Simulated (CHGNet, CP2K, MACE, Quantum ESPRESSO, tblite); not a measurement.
# Binding in twisted h-BP/Hf2CO2 MXene bilayer, 38.21° (49 atoms), from plane waves to learned potentials

Aim: the interaction energy between the parts of twisted h-BP/Hf2CO2 MXene bilayer, 38.21° (49 atoms) at a plane-wave level, and what other programs and methods make of it.

The results are calculated values.

## Step 1: Set-up

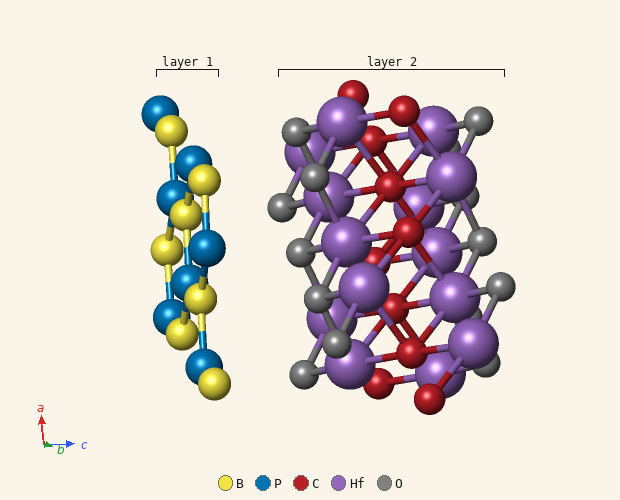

The cell (boron yellow, phosphorus blue, carbon red, hafnium purple, oxygen grey). Some periodic images of atoms are drawn too.

The cell holds 49 atoms (7 B, 7 P, 7 C, 14 Hf and 14 O), with edges of 8.57, 8.57 and 19.75 Å. Recipe: h-BP (a = 3.21 Å) under Hf2CO2 MXene (a = 3.27 Å), bilayer, commensurate cell of 7 unit cells a layer, twist 38.21 deg, both strained to the mean lattice constant; facing planes 3.17 Å apart; 12 Å of vacuum; layers as built, displaced by a Gaussian of 0.01 Å. Regions: layer 1, 14 atoms; layer 2, 35 atoms.

## Step 2: The reference input

Quantum ESPRESSO 7.5: Kohn-Sham DFT, PBE+D3(BJ), SSSP efficiency 1.3.0 pseudopotentials, plane waves. Its input, pw.in, for the unchanged cell:

```
&control
  calculation = 'scf'
  pseudo_dir = './pseudo'
  outdir = './tmp'
  disk_io = 'none'
  tprnfor = .true.
/
&system
  ibrav = 0
  nat = 49
  ntyp = 5
  ecutwfc = 60
  ecutrho = 480
  nosym = .true.
  occupations = 'smearing'
  smearing = 'fd'
  degauss = 0.003675
  vdw_corr = 'dft-d3'
  dftd3_version = 4
  dftd3_threebody = .false.
/
&electrons
  conv_thr = 2.4e-07
  electron_maxstep = 100
  mixing_beta = 0.2
  mixing_mode = 'local-TF'
  diagonalization = 'david'
/
ATOMIC_SPECIES
B 10.810 B.upf
P 30.974 P.upf
C 12.011 C.upf
Hf 178.490 Hf.upf
O 15.999 O.upf
CELL_PARAMETERS angstrom
8.57220 0.00000 0.00000
-4.28610 7.42374 0.00000
0.00000 0.00000 19.75000
ATOMIC_POSITIONS crystal
B 0.19091 0.24110 0.30341
P 0.23714 0.04687 0.30417
B 0.33498 0.66774 0.30389
P 0.38037 0.47559 0.30351
[... 43 atom lines left out ...]
O 0.95078 0.76203 0.69569
O 0.90336 0.52211 0.46364
K_POINTS gamma
```

```console
$ OMP_NUM_THREADS=1 pw.x -in pw.in > output.txt
```

Elapsed: 18 min, on 1 MPI rank of Arm Neoverse V1, shared host; peak memory 3.4 GiB.

It converged with an r.m.s. force component of 0.23 eV/Å.

## Step 3: The levels

Every level solves the same cells as single points, and levels with atom-centred bases add cells with ghost atoms. CPU time is summed over a level's finished runs, on a host shared with the other runs, so it is rough; the force column is the median over cells of the r.m.s. difference of force components from the reference.

| level | basis or training data | k-points | runs finished | CPU time | peak memory (GiB) | force difference (meV/Å) |
| --- | --- | --- | --- | --- | --- | --- |
| QE, PBE+D3(BJ) | plane waves, SSSP efficiency, 60/480 Ry | Γ | 3 of 3 | 35 min | 3.4 | reference |
| CP2K double zeta, PBE+D3(BJ) | DZVP-UZH, GTH-PBE potentials, 600 Ry | Γ | 5 of 5 | - | - | 108 |
| tblite GFN1-xTB | tight binding with its own dispersion term | Γ | 3 of 3 | - | - | 397 |
| CHGNet 0.3.0 | trained on PBE(+U) plane-wave data | - | 3 of 3 | - | - | 202 |
| MACE MPA-0 medium | trained on PBE(+U) plane-wave data | - | 3 of 3 | - | - | 162 |

The reference's own r.m.s. force component runs from 216 to 287 meV/Å over these cells.

## Step 4: Interaction energy

Whole cell less its two parts, each frozen at its place in the whole and solved in the same cell at the same level, so that each level's energy zero cancels. The face is 63.64 Å²; the nearest atoms of the two parts stand 3.16 Å apart. Counterpoise: each part solved again with the other's basis functions left in place, without its atoms.

| level | interaction (eV) | per area (meV/Å²) | with counterpoise (meV/Å²) | pairwise dispersion term (meV/Å²) | the rest (meV/Å²) | net force on the upper part, outwards (eV/Å) |
| --- | --- | --- | --- | --- | --- | --- |
| QE, PBE+D3(BJ) | -1.169 | -18.4 | - | -25.2 | 6.8 | 0.51 |
| CP2K double zeta, PBE+D3(BJ) | -1.388 | -21.8 | -19.4 | -25.0 | 3.2 | 0.14 |
| tblite GFN1-xTB | -2.783 | -43.7 | - | - | - | -2.29 |
| CHGNet 0.3.0 | -0.365 | -5.7 | - | - | - | 0.28 |
| MACE MPA-0 medium | -0.205 | -3.2 | - | - | - | -0.39 |

The rest is the uncorrected interaction less the dispersion term. Worked for the reference: -33196.1841 eV for the whole, less -1950.8558 and -31244.1590 eV for the parts, leaves -1.1693 eV; over 63.64 Å² that is -18.4 meV/Å², or -0.29 J/m².

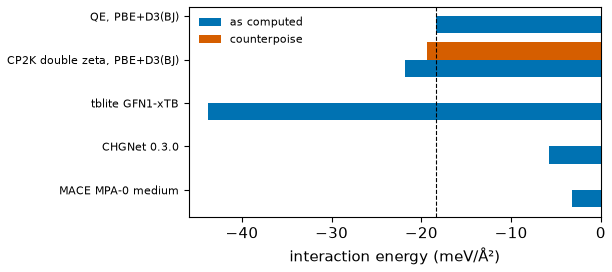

Interaction energy per area by level; the dashed line is the plane-wave reference.

## Step 5: Gaps

Highest filled to lowest empty Kohn-Sham level on the runs' k-points, in eV; a dash marks partly filled levels or a spacing under 0.15 eV.

| level | whole | lower part | upper part |
| --- | --- | --- | --- |
| QE, PBE+D3(BJ) | 1.84 | 4.52 | 1.85 |
| CP2K double zeta, PBE+D3(BJ) | 1.93 | 4.70 | 1.94 |

## Step 6: Findings

With plane waves (PBE+D3(BJ)) the parts bind by 18.4 meV/Å² at this geometry: the dispersion term gives -25.2 and the rest 6.8 meV/Å². The reference's net force on the upper part is 0.51 eV/Å away from the lower one, so its minimum lies at another spacing. CP2K double zeta, PBE+D3(BJ) gives -21.8 meV/Å²; counterpoise takes 2.4 off the binding and leaves -19.4, closer to the reference.

CP2K double zeta, PBE+D3(BJ) shares the reference's dispersion term within 1 meV/Å², so agreement with it tests only the rest. The net force on the upper part has the other sign in tblite GFN1-xTB and MACE MPA-0 medium. The learned potentials give -5.7 (CHGNet 0.3.0) and -3.2 (MACE MPA-0 medium) meV/Å². They carry no dispersion term, so the fair yardstick is the reference without it, 6.8 meV/Å². CHGNet 0.3.0 and MACE MPA-0 medium lie over 10 meV/Å² from it. tblite GFN1-xTB gives -43.7 meV/Å², 2.4 times the reference. The gap of the whole cell runs from 1.84 to 1.93 eV over the DFT levels.

Caveats: The parts are frozen, so their deformation isn't counted. Without counterpoise, atom-centred bases tend to overbind, since each part borrows the other's functions; counterpoise can overcorrect a small basis. The parts also feel their periodic images across the vacuum, and no dipole correction is made. No level relaxed the geometry, so these aren't equilibrium binding energies. The reference samples only Γ, in a cell whose shortest periodic width is 7 Å. Spin–orbit coupling is left out, which matters for the levels of the heavy elements. The reference isn't exact: its cutoffs and mesh weren't converged further here, and in our tests on small cells the SSSP efficiency potentials stood apart from two norm-conserving sets for C–F bonds most, for P–O and Y–O bonds less. The learned potentials mimic data converged in k, so the sampling error of the reference's coarse mesh counts against them here, while programs on the same mesh share it. Where levels are smeared, the DFT runs use Fermi–Dirac occupations at 580 K (0.05 eV), and energies are free energies.

[Logs are printed without paths, hosts, clocks, repeated set-up lines and the standing remarks that a program may print on its own settings, such as how far it seeks lower states.]

[Hosts, paths, dates, database ids (printed as entryN), source tags and the programs' standing remarks are cut or masked in the printed files.]
